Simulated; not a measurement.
```cif
data_structure
_symmetry_space_group_name_H-M 'P 1'
_symmetry_Int_Tables_number 1
_cell_length_a 4.1000
_cell_length_b 4.1000
_cell_length_c 28.8137
_cell_angle_alpha 90.000
_cell_angle_beta 90.000
_cell_angle_gamma 90.000
_cell_volume 484.36
loop_
_atom_site_label
_atom_site_type_symbol
_atom_site_fract_x
_atom_site_fract_y
_atom_site_fract_z
_atom_site_occupancy
Mg1 Mg 0.50000 0.50000 0.20182 1
Mg2 Mg 0.00000 0.00000 0.70182 1
Mg3 Mg 0.00000 0.00000 0.29818 1
Mg4 Mg 0.50000 0.50000 0.79818 1
Mg5 Mg 0.50000 0.50000 0.00000 1
Mg6 Mg 0.00000 0.00000 0.50000 1
Cd1 Cd 0.50000 0.50000 0.39907 1
Cd2 Cd 0.00000 0.00000 0.89907 1
Cd3 Cd 0.00000 0.00000 0.10093 1
Cd4 Cd 0.50000 0.50000 0.60093 1
S1 S 0.50000 0.00000 0.34590 1
S2 S 0.00000 0.50000 0.84590 1
S3 S 0.00000 0.50000 0.45226 1
S4 S 0.50000 0.00000 0.95226 1
S5 S 0.00000 0.50000 0.04774 1
S6 S 0.50000 0.00000 0.54774 1
S7 S 0.50000 0.00000 0.15410 1
S8 S 0.00000 0.50000 0.65410 1
S9 S 0.00000 0.50000 0.25000 1
S10 S 0.50000 0.00000 0.75000 1
```

Space group I-4m2; a structure generated by program, which may or may not match a known phase.

Level of theory: DFT PBE, scalar-relativistic, plane waves, PAW.

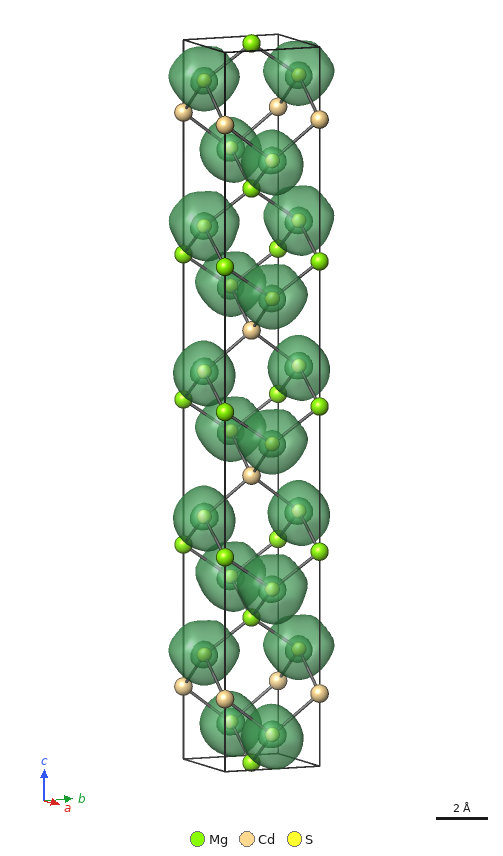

Mg$_{3}$Cd$_{2}$S$_{5}$. Isosurface of the electron localisation function at 0.7 (green), seen slightly off an axis. Core shells and regions of very low density are left out. Sticks mark near contacts.

Core electrons are frozen (PAW), and the valence fields are smoothed inside the atomic spheres.

Identify the bonds, lone pairs and shells in this picture.

The ELF exceeds this value in ten regions wrapped around S (the valence shell of each), counted in one cell of 20 atoms. Regions shared between cells count once.

Values along some short contacts:
Mg–S (2.47 Å): the ELF peaks at about 0.90 in the valence shell of S, 0.9 Å from its nucleus, and falls to about 0.05 next to Mg; a closed-shell, largely ionic contact. Cd–S (2.56 Å): the ELF peaks at about 0.90 in the valence shell of S, 0.8 Å from its nucleus, and is about 0.30 at the midpoint.

Which way does charge flow, and how much by Bader's partition?

Electrons move from Mg and Cd towards S. Bader charges: Mg +1.63, Cd +0.85 and S −1.63 to −1.24 e.

Time and hardware: the PBE single point behind this (10 atoms in its input) needed 5.8 min on 4 threads of Intel Xeon at 2.5 GHz (Skylake/Cascade Lake), with a peak memory of 3.1 GiB. Command: `dft run input.yaml --threads 4 --pin off --max-ram 8192MiB --backend cpu --events-out ev --progress --plain --runs-dir out`. The host was shared, and the program was a development build.
